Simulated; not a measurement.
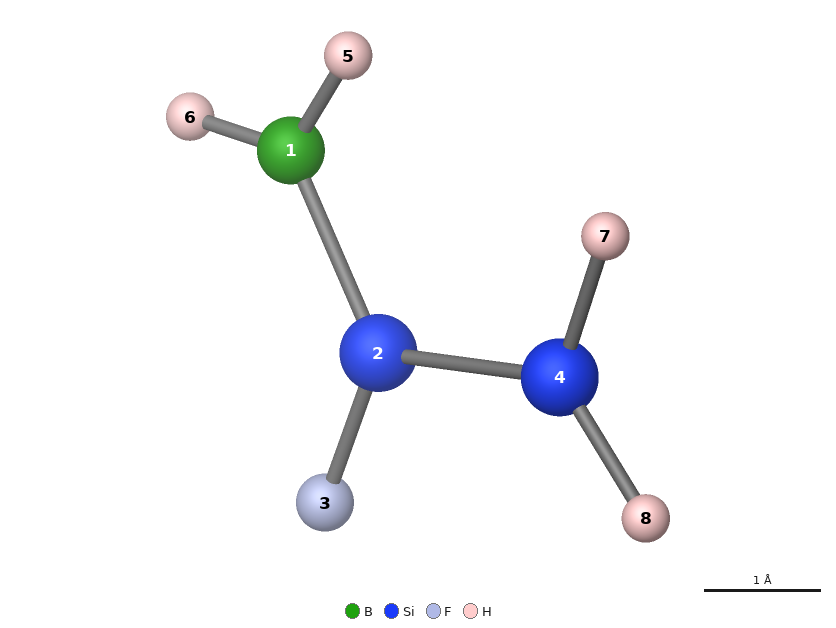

Orthographic view with a scale bar. The geometry was computed by an optimisation with PBE0-D4/def2-TZVP. No frequency run is at hand to confirm it as a minimum.

Write Cartesian coordinates in Å in the frame of the picture: x to the right, y up, z towards the viewer, origin at the mean of the atomic positions.

```xyz
8
BFH4Si2
B   -1.10   1.20  -0.72
Si  -0.34  -0.56  -0.49
F   -0.81  -1.85  -1.31
Si   1.23  -0.77   0.97
H   -0.60   2.02  -0.01
H   -1.97   1.49  -1.48
H    1.62   0.46   1.70
H    1.97  -1.99   1.35
```

Cost: the PBE0-D4/def2-TZVP run behind this (8 atoms in its input) took 40 s on 2 threads of Arm Neoverse V2. The host was shared, and the program was a development build.
